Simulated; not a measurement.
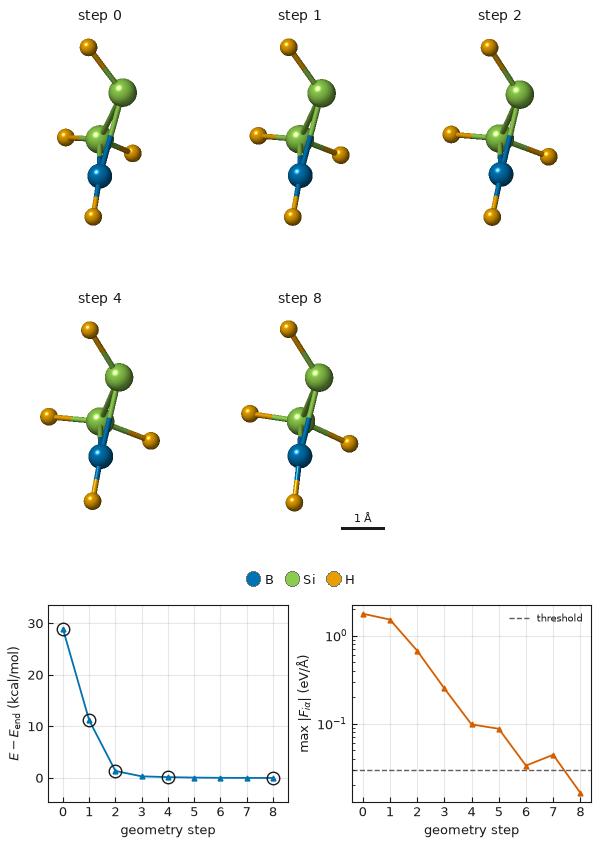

Frames of a relaxation of BSi$_{2}$H$_{4}$ (multiplicity 2), marked on the history of the run. A ball-and-stick model, seen from a free direction.

All numbers below come from UKS PBE-D4/def2-SVP. Set-up: force threshold 0.03 eV/Å; at most 250 steps.

Q: Describe the path.

A: The largest moves after the best rigid fit, 0.46 Å, are those of H atoms. By element the largest moves are H 0.46 Å, Si 0.18 Å, B 0.11 Å. Some distances before and after: B–Si 1.908 → 2.115 Å, B–Si 2.060 → 1.912 Å, H–Si 1.420 → 1.508 Å, Si–Si 2.236 → 2.261 Å. Among the angles between lasting bonds that change: H–Si–H 68.3° → 109.6°, Si–Si–H 144.9° → 127.3°, Si–B–H 151.1° → 135.5°. The energy falls by 29.0 kcal/mol in 8 geometry steps. The largest force component goes from 1.8 to 0.016 eV/Å. The run took 18 s on 2 threads of Arm Neoverse V1, on a shared host. From step 0 to 1: an H atom moves most (0.20 Å), energy −17.8 kcal/mol. From step 1 to 2: an H atom moves most (0.20 Å), energy −9.85 kcal/mol. From step 2 to 4: H atoms move most (0.10 Å), energy −1.20 kcal/mol. From step 4 to 8: an H atom moves most (0.08 Å), energy −0.16 kcal/mol.
